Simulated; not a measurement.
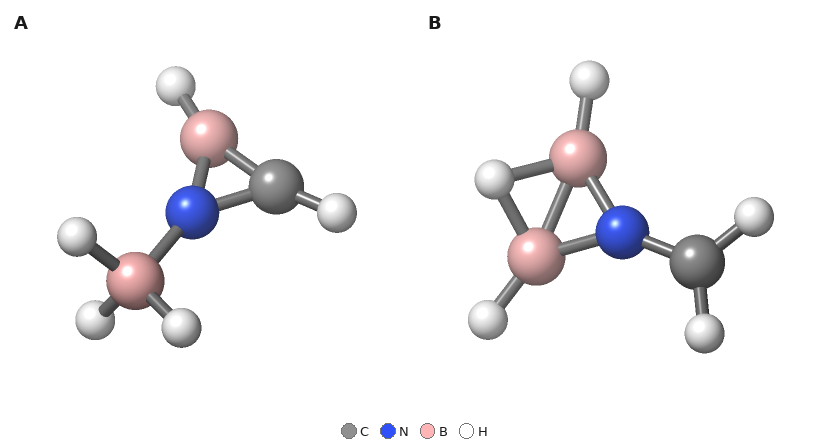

2 stationary structures of one formula. Geometries: PBE-D4/def2-SVP. Electronic energies: PBE-D4/def2-SVP, without zero-point energy. No frequency run is at hand to confirm each as a minimum. Each is one conformer, not always the lowest.

Which structure is the most stable?

B is lowest; A lies 0.432 eV above it.

Of two timed runs behind this (inputs of 9 atoms), the shorter needed 19 s of wall time and the longer 25 s, on 2 threads of Intel Xeon Platinum 8259CL. The hosts were shared, so the times are rough. The program was a development build.
